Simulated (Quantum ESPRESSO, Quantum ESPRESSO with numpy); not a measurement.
# Carriers in C, part 5 of 5

Aim: where do the bands of C have their extrema, how heavy are electrons and holes, and what Seebeck coefficient follows?

Quantum ESPRESSO 7.5; DFT PBEsol, scalar-relativistic, plane waves, GBRV ultrasoft pseudopotentials.

So far. Step 4 (Ground state): At this level the gap is 4.07 eV on the k-mesh of the self-consistent run, which can miss the band edges. Step 6 (Bands along a path): On this path the gap is indirect, 4.04 eV, with the valence top at Γ and the conduction bottom between Γ and X. The least direct gap is 5.57 eV. The relaxed cell has a = 3.554 Å (conventional setting).

### 9. Effective masses

Central differences along 13 directions give the curvature at each extremum. Two step lengths are used, which the caption names.

bands.in reads:

```
&CONTROL
  verbosity = 'high'
  calculation = 'bands'
  prefix      = 'x'
  outdir      = './tmp'
  pseudo_dir  = './pseudo'
/
&SYSTEM
  nbnd = 12
  ibrav       = 0
  nat         = 2
  ntyp        = 1
  ecutwfc     = 45.0
  ecutrho     = 270.0
  occupations = 'fixed'
/
&ELECTRONS
  diago_full_acc = .true.
  diago_thr_init = 1.0d-9
  conv_thr         = 1.0d-12
  mixing_beta      = 0.7
  electron_maxstep = 100
/
ATOMIC_SPECIES
 C      12.0110  C.upf
CELL_PARAMETERS angstrom
     0.000000000    1.777041141    1.777041141
     1.777041141    0.000000000    1.777041141
     1.777041141    1.777041141    0.000000000
ATOMIC_POSITIONS crystal
 C      0.000000000   0.000000000   0.000000000
 C      0.250000000   0.250000000   0.250000000
K_POINTS crystal
 106
   0.000000000  0.367324151  0.367324151 1
   0.000000000  0.378637147  0.378637147 1
   0.011312995  0.367324151  0.378637147 1
   0.011312995  0.378637147  0.367324151 1
   0.007999496  0.375323647  0.383323143 1
  -0.007999496  0.375323647  0.367324151 1
   0.007999496  0.383323143  0.375323647 1
  -0.007999496  0.367324151  0.375323647 1
      [... 98 more points cut here ...]
```

On the command line:

```
> OMP_NUM_THREADS=1 mpirun -n 8 pw.x -nk 8 -in bands.in > bands.out
```

The log of the run:

```text
[banner, memory and clock lines left out]
Program PWSCF v.7.5

     Atomic positions and unit cell read from directory:
     ./tmp/x.save/

     Message from routine setup:
     using ibrav=0 with symmetry is DISCOURAGED, use correct ibrav instead

     G-vector sticks info

     bravais-lattice index     =            0
     lattice parameter (alat)  =       4.7491  a.u.
     unit-cell volume          =      75.7389 (a.u.)^3
     number of atoms/cell      =            2
     number of atomic types    =            1
     number of electrons       =         8.00
     number of Kohn-Sham states=           12
     kinetic-energy cutoff     =      45.0000  Ry
     charge density cutoff     =     270.0000  Ry
     Exchange-correlation= SLA  PW   PSX  PSC
                           (   1   4  10   8   0   0   0)

     celldm(1)=   4.749100  celldm(2)=   0.000000  celldm(3)=   0.000000
     celldm(4)=   0.000000  celldm(5)=   0.000000  celldm(6)=   0.000000

     crystal axes: (cart. coord. in units of alat)
               a(1) = (   0.000000   0.707107   0.707107 )
               a(2) = (   0.707107   0.000000   0.707107 )
               a(3) = (   0.707107   0.707107   0.000000 )

     reciprocal axes: (cart. coord. in units 2 pi/alat)
               b(1) = ( -0.707107  0.707107  0.707107 )
               b(2) = (  0.707107 -0.707107  0.707107 )
               b(3) = (  0.707107  0.707107 -0.707107 )

     PseudoPot. # 1 for C  read from file:
     ./pseudo/C.upf
     Pseudo is Ultrasoft + core correction, Zval =  4.0
     Using radial grid of  721 points,  4 beta functions with:
                l(1) =   0
                l(2) =   0
                l(3) =   1
                l(4) =   1
     Q(r) pseudized with  8 coefficients,  rinner =    1.100   1.100   1.100

     atomic species   valence    mass     pseudopotential
     C                 4.00    12.01100     C ( 1.00)

     48 Sym. Ops., with inversion, found (24 have fractional translation)

   Cartesian axes

     site n.     atom                  positions (alat units)
         1        C      tau(   1) = (   0.0000000   0.0000000   0.0000000  )
         2        C      tau(   2) = (   0.3535534   0.3535534   0.3535534  )

   Crystallographic axes

     site n.     atom                  positions (cryst. coord.)
         1        C      tau(   1) = (  0.0000000  0.0000000  0.0000000  )
         2        C      tau(   2) = (  0.2500000  0.2500000  0.2500000  )

     number of k points=   106
                       cart. coord. in units 2pi/alat
        k(    1) = (   0.5194748   0.0000000  -0.0000000), wk =   0.0188679
        k(    2) = (   0.5354738   0.0000000  -0.0000000), wk =   0.0188679
        k(    3) = (   0.5194748   0.0159990  -0.0000000), wk =   0.0188679
        k(    4) = (   0.5194748  -0.0000000   0.0159990), wk =   0.0188679
        k(    5) = (   0.5307878   0.0113130  -0.0000000), wk =   0.0188679
        k(    6) = (   0.5307878  -0.0113130  -0.0000000), wk =   0.0188679
        [...]

                       cryst. coord.
        k(    1) = (   0.0000000   0.3673242   0.3673242), wk =   0.0188679
        k(    2) = (  -0.0000000   0.3786371   0.3786371), wk =   0.0188679
        k(    3) = (   0.0113130   0.3673242   0.3786371), wk =   0.0188679
        k(    4) = (   0.0113130   0.3786371   0.3673242), wk =   0.0188679
        k(    5) = (   0.0079995   0.3753236   0.3833231), wk =   0.0188679
        k(    6) = (  -0.0079995   0.3753236   0.3673242), wk =   0.0188679
        [...]

     Dense  grid:     5769 G-vectors     FFT dimensions: (  32,  32,  32)

     Smooth grid:     3119 G-vectors     FFT dimensions: (  24,  24,  24)

     Dynamical RAM for                 wfc:       0.07 MB

     Dynamical RAM for     wfc (w. buffer):       0.07 MB

     Dynamical RAM for           str. fact:       0.09 MB

     Dynamical RAM for           local pot:       0.00 MB

     Dynamical RAM for          nlocal pot:       0.09 MB

     Dynamical RAM for                qrad:       0.38 MB

     Dynamical RAM for          rho,v,vnew:       1.01 MB

     Dynamical RAM for           G-vectors:       0.35 MB

     Dynamical RAM for          h,s,v(r/c):       0.03 MB

     Dynamical RAM for          <psi|beta>:       0.00 MB

     Dynamical RAM for                 psi:       0.14 MB

     Dynamical RAM for                hpsi:       0.14 MB

     Dynamical RAM for                spsi:       0.14 MB

     Dynamical RAM for      wfcinit/wfcrot:       0.14 MB

     Dynamical RAM for           addusdens:       0.57 MB

     The potential is recalculated from file :
     ./tmp/x.save/charge-density

     Starting wfcs are    8 randomized atomic wfcs +    4 random wfcs

     Band Structure Calculation
     Davidson diagonalization with overlap

     Computing kpt #:     1  of    14 on this pool

     Computing kpt #:     2  of    14 on this pool

     Computing kpt #:     3  of    14 on this pool

     Computing kpt #:     4  of    14 on this pool

     Computing kpt #:     5  of    14 on this pool

     Computing kpt #:     6  of    14 on this pool

     Computing kpt #:     7  of    14 on this pool

     Computing kpt #:     8  of    14 on this pool

     Computing kpt #:     9  of    14 on this pool

     Computing kpt #:    10  of    14 on this pool

     Computing kpt #:    11  of    14 on this pool

     Computing kpt #:    12  of    14 on this pool

     Computing kpt #:    13  of    14 on this pool

     Computing kpt #:    14  of    14 on this pool

     ethr =  1.00E-09,  avg # of iterations = 26.6

     End of band structure calculation

          k = 0.5195 0.0000-0.0000 (   387 PWs)   bands (ev):

    -3.2251   5.1738   7.7580   7.7580  17.5576  20.2862  28.5609  28.5609
    35.4395  36.8902  46.5011  47.7690

          k = 0.5355 0.0000-0.0000 (   387 PWs)   bands (ev):

    -2.9285   4.7850   7.6547   7.6547  17.5615  20.0329  28.8370  28.8370
    35.5881  36.9477  46.8986  47.5580

          k = 0.5195 0.0160-0.0000 (   387 PWs)   bands (ev):

    -3.2207   5.1704   7.7445   7.7546  17.5789  20.3038  28.5400  28.5613
    35.4445  36.8757  46.3841  47.7534

          k = 0.5195-0.0000 0.0160 (   387 PWs)   bands (ev):

    -3.2207   5.1704   7.7445   7.7546  17.5789  20.3038  28.5400  28.5613
    35.4445  36.8757  46.3841  47.7534

     [... levels at further points cut ...]
          k = 0.0069-0.0069-0.0069 (   387 PWs)   bands (ev):

    -8.1276  13.5024  13.5175  13.5175  19.0969  19.0969  19.1034  27.1527
    32.6324  40.0060  40.0060  40.8862

     XML data file, pseudopotentials, collected wavefunctions
```

Elapsed: 1.4 s, on 8 MPI ranks of Arm Neoverse V1, shared host; peak memory 0.08 GiB.

This step gave:

| Property | Result |
| --- | --- |
| gap | 4.035 eV |
| least direct gap at the extrema | 5.568 eV |

Principal masses from central differences at 0.008 and 0.03 1/Å; none where several bands meet, where no mass tensor could be fitted or where the gap at the point is too small for a parabola; 0.04 and 0.08 1/Å away from Γ, extrapolated to zero step, since the plane-wave count jumps with k. Band extrema:

```csv
band,point,k1,k2,k3,valleys in the zone,degeneracy,E - E_VBM (eV),direct gap there (eV),m1 (m_e),m2 (m_e),m3 (m_e),DOS mass of one valley (m_e),conductivity mass (m_e),non-parabolicity (1/eV)
conduction,Γ-X 0.73,0,0.3673,0.3673,6,1,4.035,9.8,0.286,0.286,1.62,0.51,0.394,-
valence,Γ,0,0,0,1,3,0,5.568,-,-,-,-,-,-
```

Cartesian directions of the cell. Directional masses, by row:

```csv
band,point,branch from the edge,offset from the edge (eV),m along 100 (m_e),m along 010 (m_e),m along 001 (m_e),m along 110 (m_e),m along 101 (m_e),m along 011 (m_e),m along 111 (m_e)
conduction,Γ-X 0.73,1,0,1.62,0.286,0.286,0.486,0.486,0.286,0.394
valence,Γ,1,0,0.523,0.523,0.523,2.1,2.1,2.1,0.68
valence,Γ,2,0,0.289,0.289,0.289,0.289,0.289,0.289,0.68
valence,Γ,3,0,0.289,0.289,0.289,0.204,0.204,0.204,0.17
```

Band alignment, in eV, zero at the valence-band maximum:

```csv
,energy (eV)
conduction Γ-X 0.73,4.04
valence Γ,0.00
valence Γ,0.00
valence Γ,0.00
```

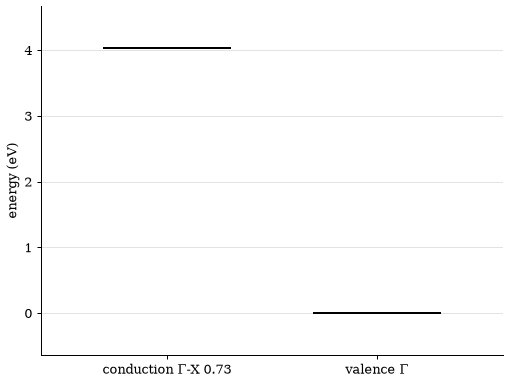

Band alignment.

The refined gap is 4.035 eV, 33 meV under the value on the ground-state mesh, which misses an extremum. The valence top is threefold here, which spin–orbit coupling would split.

### 10. Boltzmann transport at constant relaxation time

Boltzmann transport with one relaxation time: doping only moves the chemical potential, and τ drops out of the Seebeck and Hall coefficients.

This step: DFT PBEsol, scalar-relativistic, plane waves, GBRV ultrasoft pseudopotentials (Quantum ESPRESSO with numpy post-processing).

This step gave:

* hole density-of-states mass at 300 K: 0.996 m_e, all valleys
* electron density-of-states mass at 300 K: 1.41 m_e, all valleys; rough where light
* gap used: 4.035 eV

Rigid bands, constant relaxation time; rows that the mesh does not resolve are left out; x, y and z agree. Transport, by row, the first 40 of 45 rows:

```csv
T (K),"doping (cm^-3, + holes)",mu - E_VBM (eV),S x (uV/K),sigma/tau x (1/(Ω m s)),kappa_e/tau x (W/(m K s)),S² sigma/tau x (W/(m K² s)),"R_H, B along z (cm³/C)",Lorenz number (1e-8 V²/K²),conductivity mass (m_e),minority/majority carriers,mean S with tau ~ 1/DOS (uV/K)
300,-1.00e21,4.245,-52.4,6.47e19,4.53e14,1.77e11,-0.00534,2.34,0.436,1.20e-73,-34.4
300,-3.00e19,4.031,-279.2,2.04e18,1.11e13,1.59e11,-0.181,1.82,0.415,1.60e-68,-242.5
300,-1.00e19,4,-371.9,6.78e17,3.65e12,9.38e10,-0.545,1.79,0.415,1.60e-67,-333.4
300,-3.00e18,3.967,-475,2.04e17,1.09e12,4.59e10,-1.82,1.78,0.415,1.90e-66,-435.8
300,-1.00e18,3.939,-569.4,6.79e16,3.62e11,2.20e10,-5.45,1.78,0.415,1.70e-65,-530
300,-1.00e17,3.879,-767.8,6.79e15,3.62e10,4.00e9,-54.5,1.78,0.415,1.70e-63,-728.3
300,1.00e17,0.1426,689.2,6.42e15,3.85e10,3.05e9,69.9,2,0.439,1.70e-63,644.5
300,1.00e18,0.0827,490.9,6.43e16,3.87e11,1.55e10,6.98,2,0.438,1.70e-65,446.2
300,3.00e18,0.0535,396.6,1.94e17,1.17e12,3.04e10,2.32,2.02,0.437,1.80e-66,351.6
300,1.00e19,0.0194,294.3,6.51e17,4.02e12,5.64e10,0.691,2.06,0.433,1.40e-67,248.3
300,3.00e19,-0.0172,205.1,1.98e18,1.29e13,8.34e10,0.228,2.18,0.426,1.20e-68,155.3
300,3.00e20,-0.1417,94.7,1.77e19,1.28e14,1.59e11,0.0233,2.42,0.478,9.50e-72,28.6
300,1.00e21,-0.2643,46.6,5.68e19,3.93e14,1.23e11,0.00634,2.3,0.496,2.50e-74,38.1
600,-1.00e21,4.234,-98.7,6.42e19,8.30e14,6.25e11,-0.00532,2.16,0.439,2.10e-37,-68.7
600,-3.00e20,4.105,-176.5,1.98e19,2.33e14,6.16e11,-0.0179,1.97,0.428,8.60e-36,-139.5
600,-1.00e20,4.027,-262.8,6.64e18,7.47e13,4.59e11,-0.054,1.87,0.424,1.20e-34,-223.5
600,-3.00e19,3.958,-363.7,2.00e18,2.20e13,2.64e11,-0.18,1.84,0.423,1.50e-33,-323.2
600,-1.00e19,3.899,-457.5,6.67e17,7.29e12,1.40e11,-0.541,1.82,0.423,1.40e-32,-416.6
600,-3.00e18,3.836,-561,2.00e17,2.18e12,6.30e10,-1.8,1.82,0.423,1.60e-31,-520
600,-1.00e18,3.779,-655.6,6.67e16,7.28e11,2.87e10,-5.41,1.82,0.422,1.40e-30,-614.5
600,-1.00e17,3.66,-854,6.67e15,7.27e10,4.86e9,-54.1,1.82,0.422,1.40e-28,-812.9
600,1.00e17,0.3441,807.1,6.21e15,8.23e10,4.05e9,68.5,2.21,0.454,1.40e-28,725.2
600,1.00e18,0.2248,608.8,6.21e16,8.23e11,2.30e10,6.85,2.21,0.454,1.40e-30,526.9
600,3.00e18,0.1676,514.5,1.86e17,2.47e12,4.93e10,2.28,2.21,0.454,1.60e-31,432.5
600,1.00e19,0.1039,412.1,6.20e17,8.23e12,1.05e11,0.684,2.21,0.454,1.40e-32,329.7
600,3.00e19,0.043,321.1,1.85e18,2.46e13,1.91e11,0.228,2.21,0.456,1.40e-33,237.9
600,1.00e20,-0.032,229.5,6.08e18,8.04e13,3.20e11,0.0681,2.2,0.464,9.80e-35,145.8
600,3.00e20,-0.1172,158.7,1.76e19,2.23e14,4.43e11,0.0223,2.11,0.481,6.30e-36,91
600,1.00e21,-0.2587,86.3,5.67e19,7.16e14,4.22e11,0.00615,2.1,0.497,1.20e-37,64.5
900,-1.00e21,4.215,-136.6,6.34e19,1.17e15,1.18e12,-0.00528,2.05,0.445,4.10e-25,-99
900,-3.00e20,4.066,-224.3,1.94e19,3.35e14,9.77e11,-0.0178,1.92,0.435,9.30e-24,-182.4
900,-1.00e20,3.964,-314,6.52e18,1.09e14,6.42e11,-0.0536,1.87,0.432,1.00e-22,-270.6
900,-3.00e19,3.865,-416,1.96e18,3.25e13,3.39e11,-0.179,1.84,0.431,1.30e-21,-372
900,-1.00e19,3.778,-510.1,6.54e17,1.08e13,1.70e11,-0.536,1.84,0.431,1.20e-20,-466
900,-3.00e18,3.684,-613.7,1.96e17,3.24e12,7.39e10,-1.79,1.84,0.431,1.30e-19,-569.5
900,-1.00e18,3.598,-708.3,6.54e16,1.08e12,3.28e10,-5.36,1.84,0.431,1.20e-18,-664.1
900,-1.00e17,3.42,-906.7,6.54e15,1.08e11,5.38e9,-53.6,1.84,0.431,1.20e-16,-862.5
900,1.00e17,0.5742,874.8,5.95e15,1.07e11,4.56e9,66.3,1.99,0.473,1.20e-16,793
900,1.00e18,0.3955,676.5,5.95e16,1.07e12,2.72e10,6.63,1.99,0.473,1.20e-18,594.7
900,3.00e18,0.31,582,1.78e17,3.20e12,6.05e10,2.21,1.99,0.474,1.30e-19,500.3
```

Mean of the diagonal. Table of Seebeck coefficient by p-type doping:

```csv
p-type doping (cm^-3),300 K (μV/K),600 K (μV/K),900 K (μV/K)
1.0e17,689,807,875
1.0e18,491,609,676
3.0e18,397,514,582
1.0e19,294,412,479
3.0e19,205,321,386
1.0e20,-,230,287
3.0e20,94.7,159,203
1.0e21,46.6,86.3,118
```

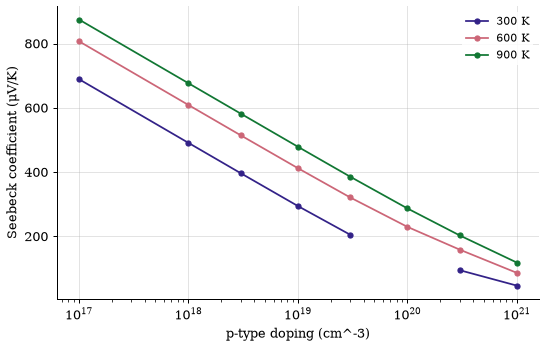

Seebeck coefficient, plotted against p-type doping.

The density of states by energy, zero at the valence-band maximum; read off at these points:

```csv
energy (eV),density of states (states/eV/cell)
-1.50,0.214
-1.25,0.182
-1.00,0.154
-0.75,0.138
-0.50,0.087
-0.25,0.0683
0.00,0.0045
0.25,0
0.50,0
0.75,0
1.00,0
1.25,0
1.50,0
1.75,0
2.00,0
2.25,0
2.50,0
2.75,0
3.00,0
3.25,0
3.50,0
3.75,0
4.00,0
4.25,0.0860
4.50,0.123
4.75,0.211
5.00,0.268
5.25,0.333
5.50,0.385
```

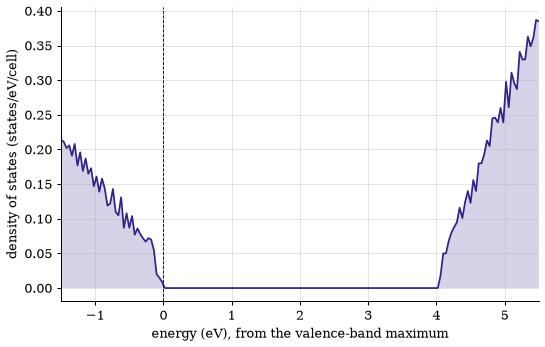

Density of states, plotted against energy.

Settings: bands on 18×18×18 points, 1247 star functions (5 a point), sums on 108×108×108; no shift of the gap.

The thermal density-of-states mass of electrons, 1.4 mₑ, differs from 1.7 mₑ from the curvature and the valley count: the parabola holds only over less than kT, as along a flat, narrow band, or the sum near the edge is coarse.

### 11. Outcome

```yaml
gap: 4.035 eV, indirect
valence_band_maximum: Γ
conduction_band_minimum: Γ–X at 0.73
electron_masses_m: 0.286, 0.286, 1.62
electron_valleys: 6
hole_masses_along_100_from_the_top_branch_down_m: 0.523, 0.289, 0.289
hole_masses_along_111_from_the_top_branch_down_m: 0.68, 0.68, 0.17
seebeck_coefficient_at_300_k_n_type_1e19_cm_minus3_x_y_z: -372, -372, -372 µV/K
seebeck_coefficient_at_300_k_p_type_1e19_cm_minus3_x_y_z: 294, 294, 294 µV/K
```

**Reading.** C has an indirect gap of 4.04 eV at this level, from Γ to Γ–X at 0.73, with conductivity masses of 0.39 mₑ (from the curvature) for electrons and 0.44 mₑ (thermal average) for holes. The conduction valley is strongly anisotropic: its heaviest mass is 5.7 times its lightest. The valence top is 3-fold degenerate, so holes have several branches whose masses depend on direction. Between 1e17 and 1e18 cm⁻³ the Seebeck coefficient of holes falls by 198 µV/K, the (k/e) ln 10 = 198 µV/K a decade of a non-degenerate gas. Semilocal functionals usually give gaps that are too small, and light masses that are too light along with them. Without spin–orbit coupling the valence top is threefold; the coupling would split off one band and change the heavy-hole masses.

[Launcher and loader lines and one remark on files are left out of these logs.]

[Logs are printed without paths, hosts, clocks, repeated set-up lines and the standing remarks that a program may print on its own settings, such as how far it seeks lower states.]

[Hosts, paths, dates, database ids (printed as entryN), source tags and the programs' standing remarks are cut or masked in the printed files.]
